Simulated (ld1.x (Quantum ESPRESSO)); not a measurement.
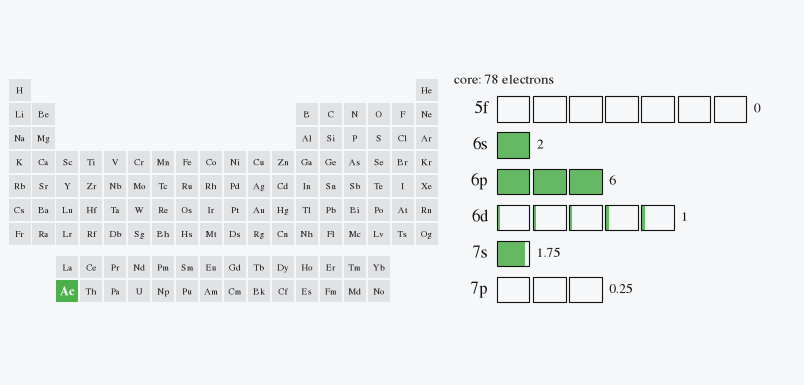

*Left, the place of actinium in the periodic table; right, the valence shells of the reference configuration: a box for each of the 2l + 1 orbitals, shaded by the share of the shell that is filled, with the electron count at the right.*

## Run report: Ac, pseudopotential generation

Actinium (Ac, Z = 89), core [Xe] 4f14 5d10, reference valence 5f0 6s2 6p6 6d1 7s1.75 7p0.25, valence charge 11. Level asked for: TM potential, BP86, scalar-relativistic, made with ld1.x (Quantum ESPRESSO) 7.5.

**Input file**
```
 &input
   title='Ac', zed=89., rel=1, dft='BP', iswitch=3,
   config='[Rn] 5f0 6d1 7s1.75 7p0.25',
   nld=4, rlderiv=3.25, eminld=-5.0, emaxld=5.0, deld=0.02
 /
 &inputp
   pseudotype=2, tm=.true., lloc=3,
   nlcc=.true., new_core_ps=.true., rcore=1.60,
   file_pseudopw='Ac.UPF', file_wfcaegen='ae.wfc', file_wfcncgen='nc.wfc', file_beta='beta', file_chi='chi'
 /
4
6S  1  0   2.00   0.00  2.15  2.15  0.0
6P  2  1   6.00   0.00  3.00  3.00  0.0
6D  3  2   1.00   0.00  2.85  2.85  0.0
5F  4  3   0.00   0.00  1.75  1.75  0.0
 &test
   configts(1)='5f0 6s2 6p6 6d1 7s1.75 7p0.25'
 /
```

Hardware: 1 CPU thread, shared host.

Launched with:
```bash
ld1.x < Ac.in > Ac.out
```

**Output**
```
     Program LD1 v.7.5
     --------------------------- All-electron run ----------------------------

     Ac
     scalar relativistic calculation

     atomic number is 89.00
     dft =BP   lsd =0 sic =0 latt =0  beta=0.20 tr2=1.0E-14
     Exchange-correlation= BP
                           (   1   1   1   1   0   0   0)
     mesh =1289 r(mesh) = 100.62127 a.u. xmin = -7.00 dx = 0.01250
     1 Ry =  13.60569312 eV, c = 137.03599908

     n l     nl                  e(Ry)          e(Ha)          e(eV)
     1 0     1S 1( 2.00)     -7874.3863     -3937.1931   -107136.4829
     2 0     2S 1( 2.00)     -1453.6589      -726.8295    -19778.0376
     2 1     2P 1( 6.00)     -1220.1025      -610.0512    -16600.3401
     3 0     3S 1( 2.00)      -362.5256      -181.2628     -4932.4126
     3 1     3P 1( 6.00)      -297.1497      -148.5749     -4042.9282
     4 0     4S 1( 2.00)       -90.1027       -45.0513     -1225.9095
     4 1     4P 1( 6.00)       -68.7309       -34.3655      -935.1321
     3 2     3D 1(10.00)      -237.6742      -118.8371     -3233.7221
     5 0     5S 1( 2.00)       -19.3497        -9.6749      -263.2667
     5 1     5P 1( 6.00)       -12.9046        -6.4523      -175.5763
     4 2     4D 1(10.00)       -46.2847       -23.1424      -629.7356
     6 0     6S 1( 2.00)        -3.0167        -1.5084       -41.0446
     5 2     5D 1(10.00)        -5.9204        -2.9602       -80.5509
     4 3     4F 1(14.00)       -22.1414       -11.0707      -301.2495
     6 1     6P 1( 6.00)        -1.5100        -0.7550       -20.5451
     5 3     5F 1( 0.00)        -0.0278        -0.0139        -0.3789
     6 2     6D 1( 1.00)        -0.1925        -0.0963        -2.6192
     7 0     7S 1( 1.75)        -0.3145        -0.1573        -4.2794
     7 1     7P 1( 0.25)        -0.1055        -0.0527        -1.4353

     final scf error:  7.0E-15 reached in  30 iterations

     Etot =  -51413.014265 Ry,  -25706.507133 Ha, -699509.694624 eV

     Ekin =   59741.531416 Ry,   29870.765708 Ha,  812824.943150 eV
     Encl = -129529.727776 Ry,  -64764.863888 Ha,-1762341.726420 eV
     Eh   =   19270.020140 Ry,    9635.010070 Ha,  262181.980499 eV
     Exc  =    -894.838046 Ry,    -447.419023 Ha,  -12174.891854 eV

     normalization and overlap integrals

     s(1S/1S) =  1.000000  <r> =   0.0143  <r2> =    0.0003  r(max) =   0.0086
     s(2S/2S) =  1.000000  <r> =   0.0602  <r2> =    0.0043  r(max) =   0.0510
     s(2P/2P) =  1.000000  <r> =   0.0556  <r2> =    0.0038  r(max) =   0.0428
     s(3S/3S) =  1.000000  <r> =   0.1552  <r2> =    0.0276  r(max) =   0.1439
     s(3P/3P) =  1.000000  <r> =   0.1588  <r2> =    0.0293  r(max) =   0.1457
     s(4S/4S) =  1.000000  <r> =   0.3376  <r2> =    0.1286  r(max) =   0.3203
     s(4P/4P) =  1.000000  <r> =   0.3625  <r2> =    0.1492  r(max) =   0.3409
     s(3D/3D) =  1.000000  <r> =   0.1442  <r2> =    0.0243  r(max) =   0.1193
     s(5S/5S) =  1.000000  <r> =   0.7138  <r2> =    0.5694  r(max) =   0.6696
     s(5P/5P) =  1.000000  <r> =   0.8046  <r2> =    0.7265  r(max) =   0.7493
     s(4D/4D) =  1.000000  <r> =   0.3773  <r2> =    0.1639  r(max) =   0.3452
     s(6S/6S) =  1.000000  <r> =   1.5985  <r2> =    2.8545  r(max) =   1.4533
     s(5D/5D) =  1.000000  <r> =   0.9607  <r2> =    1.0496  r(max) =   0.8597
     s(4F/4F) =  1.000000  <r> =   0.3787  <r2> =    0.1688  r(max) =   0.3009
     s(6P/6P) =  1.000000  <r> =   1.9749  <r2> =    4.3922  r(max) =   1.7531
     s(5F/5F) =  1.000001  <r> =   2.1638  <r2> =    6.8315  r(max) =   1.2666
     s(6D/6D) =  1.000000  <r> =   3.5094  <r2> =   14.6498  r(max) =   2.6482
     s(7S/7S) =  1.000000  <r> =   4.3014  <r2> =   20.8551  r(max) =   3.7112
     s(7P/7P) =  1.000000  <r> =   6.1453  <r2> =   42.9543  r(max) =   5.2011

     ------------------------ End of All-electron run ------------------------

     --------------------- Generating NC pseudopotential ---------------------

      Generating local pot.: lloc=3, matching radius rcloc =   1.7500

      Computing core charge for nlcc:

       r > 1.61 : true rho core
      Core charge pseudized with two Bessel functions
      Integrated core pseudo-charge :  15.73

      Wfc   6S  rcut= 2.141  Using Troullier-Martins method

      Wfc   6P  rcut= 2.963  Using Troullier-Martins method

      Wfc   6D  rcut= 2.819  Using Troullier-Martins method

       Warning: n=2, l=0 expected 1 nodes, found 2
       Setting wfc to zero for this iteration
       (This warning will only be printed once per wavefunction)

       Warning: n=3, l=1 expected 1 nodes, found 2
       Setting wfc to zero for this iteration
       (This warning will only be printed once per wavefunction)

     ------------------- End of pseudopotential generation -------------------

     --------------------------- All-electron run ----------------------------

     Ac
     scalar relativistic calculation

     atomic number is 89.00
     dft =BP   lsd =0 sic =0 latt =0  beta=0.20 tr2=1.0E-14
     Exchange-correlation= BP
                           (   1   1   1   1   0   0   0)
     mesh =1289 r(mesh) = 100.62127 a.u. xmin = -7.00 dx = 0.01250
     1 Ry =  13.60569312 eV, c = 137.03599908

     n l     nl                  e(Ry)          e(Ha)          e(eV)
     1 0     1S 1( 2.00)     -7874.3863     -3937.1931   -107136.4829
     2 0     2S 1( 2.00)     -1453.6589      -726.8295    -19778.0376
     2 1     2P 1( 6.00)     -1220.1025      -610.0512    -16600.3401
     3 0     3S 1( 2.00)      -362.5256      -181.2628     -4932.4126
     3 1     3P 1( 6.00)      -297.1497      -148.5749     -4042.9282
     4 0     4S 1( 2.00)       -90.1027       -45.0513     -1225.9095
     4 1     4P 1( 6.00)       -68.7309       -34.3655      -935.1321
     3 2     3D 1(10.00)      -237.6742      -118.8371     -3233.7221
     5 0     5S 1( 2.00)       -19.3497        -9.6749      -263.2667
     5 1     5P 1( 6.00)       -12.9046        -6.4523      -175.5763
     4 2     4D 1(10.00)       -46.2847       -23.1424      -629.7356
     6 0     6S 1( 2.00)        -3.0167        -1.5084       -41.0446
     5 2     5D 1(10.00)        -5.9204        -2.9602       -80.5509
     4 3     4F 1(14.00)       -22.1414       -11.0707      -301.2495
     6 1     6P 1( 6.00)        -1.5100        -0.7550       -20.5451
     5 3     5F 1( 0.00)        -0.0278        -0.0139        -0.3789
     6 2     6D 1( 1.00)        -0.1925        -0.0963        -2.6192
     7 0     7S 1( 1.75)        -0.3145        -0.1573        -4.2794
     7 1     7P 1( 0.25)        -0.1055        -0.0527        -1.4353

     final scf error:  7.0E-15 reached in  30 iterations

     Etot =  -51413.014265 Ry,  -25706.507133 Ha, -699509.694624 eV

     Ekin =   59741.531416 Ry,   29870.765708 Ha,  812824.943150 eV
     Encl = -129529.727776 Ry,  -64764.863888 Ha,-1762341.726420 eV
     Eh   =   19270.020140 Ry,    9635.010070 Ha,  262181.980499 eV
     Exc  =    -894.838046 Ry,    -447.419023 Ha,  -12174.891854 eV

     normalization and overlap integrals

     s(1S/1S) =  1.000000  <r> =   0.0143  <r2> =    0.0003  r(max) =   0.0086
     s(2S/2S) =  1.000000  <r> =   0.0602  <r2> =    0.0043  r(max) =   0.0510
     s(2P/2P) =  1.000000  <r> =   0.0556  <r2> =    0.0038  r(max) =   0.0428
     s(3S/3S) =  1.000000  <r> =   0.1552  <r2> =    0.0276  r(max) =   0.1439
     s(3P/3P) =  1.000000  <r> =   0.1588  <r2> =    0.0293  r(max) =   0.1457
     s(4S/4S) =  1.000000  <r> =   0.3376  <r2> =    0.1286  r(max) =   0.3203
     s(4P/4P) =  1.000000  <r> =   0.3625  <r2> =    0.1492  r(max) =   0.3409
     s(3D/3D) =  1.000000  <r> =   0.1442  <r2> =    0.0243  r(max) =   0.1193
     s(5S/5S) =  1.000000  <r> =   0.7138  <r2> =    0.5694  r(max) =   0.6696
     s(5P/5P) =  1.000000  <r> =   0.8046  <r2> =    0.7265  r(max) =   0.7493
     s(4D/4D) =  1.000000  <r> =   0.3773  <r2> =    0.1639  r(max) =   0.3452
     s(6S/6S) =  1.000000  <r> =   1.5985  <r2> =    2.8545  r(max) =   1.4533
     s(5D/5D) =  1.000000  <r> =   0.9607  <r2> =    1.0496  r(max) =   0.8597
     s(4F/4F) =  1.000000  <r> =   0.3787  <r2> =    0.1688  r(max) =   0.3009
     s(6P/6P) =  1.000000  <r> =   1.9749  <r2> =    4.3922  r(max) =   1.7531
     s(5F/5F) =  1.000001  <r> =   2.1638  <r2> =    6.8315  r(max) =   1.2666
     s(6D/6D) =  1.000000  <r> =   3.5094  <r2> =   14.6498  r(max) =   2.6482
     s(7S/7S) =  1.000000  <r> =   4.3014  <r2> =   20.8551  r(max) =   3.7112
     s(7P/7P) =  1.000000  <r> =   6.1453  <r2> =   42.9543  r(max) =   5.2011

     ------------------------ End of All-electron run ------------------------

     Computing logarithmic derivative in   3.25481

       Warning: n=3, l=2 expected 0 nodes, found 1
       Setting wfc to zero for this iteration
       (This warning will only be printed once per wavefunction)

       Warning: n=1, l=0 expected 0 nodes, found 1
       Setting wfc to zero for this iteration
       (This warning will only be printed once per wavefunction)

       Warning: n=2, l=1 expected 0 nodes, found 1
       Setting wfc to zero for this iteration
       (This warning will only be printed once per wavefunction)

 %%%%%%%%%%%%%%%%%%%%%%%%%%%%%%%%%%%%%%%%%%%%%%%%%%%%%%%%%%%%%%%%%%%%%%%%%%%%%%
     Error in routine run_pseudo (1):
     Errors in PS-KS equation
 %%%%%%%%%%%%%%%%%%%%%%%%%%%%%%%%%%%%%%%%%%%%%%%%%%%%%%%%%%%%%%%%%%%%%%%%%%%%%%

     stopping ...
```

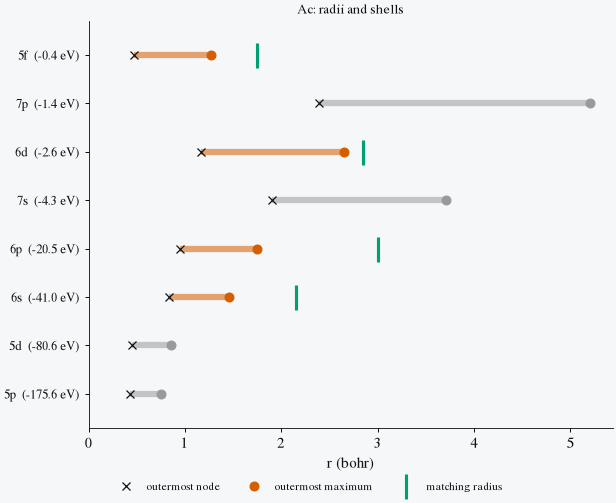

*Outer shells of the all-electron reference atom: each bar runs from the outermost node (or the nucleus) to the outermost maximum of u(r); the tick is the radius chosen for the pseudo-wave. Shells without a tick have no pseudo-wave of their own. Levels, nodes and maxima are from ld1.x, scalar-relativistic.*

- Radii against the shells: 6s: 2.15 bohr, outside the maximum; 6p: 3.00 bohr, outside the maximum; 6d: 2.85 bohr, outside the maximum; 5f: 1.75 bohr, outside the maximum.

**What the run reported**

| quantity | value |
| --- | --- |
| outcome | ended with an error |
| wall time | 0.79 s |

**Diagnosis**

The generator stopped with the message “run_pseudo: Errors in PS-KS equation”. In words: the pseudo-atom solver did not find the valence states with the expected number of nodes, which is the usual sign of a ghost state.
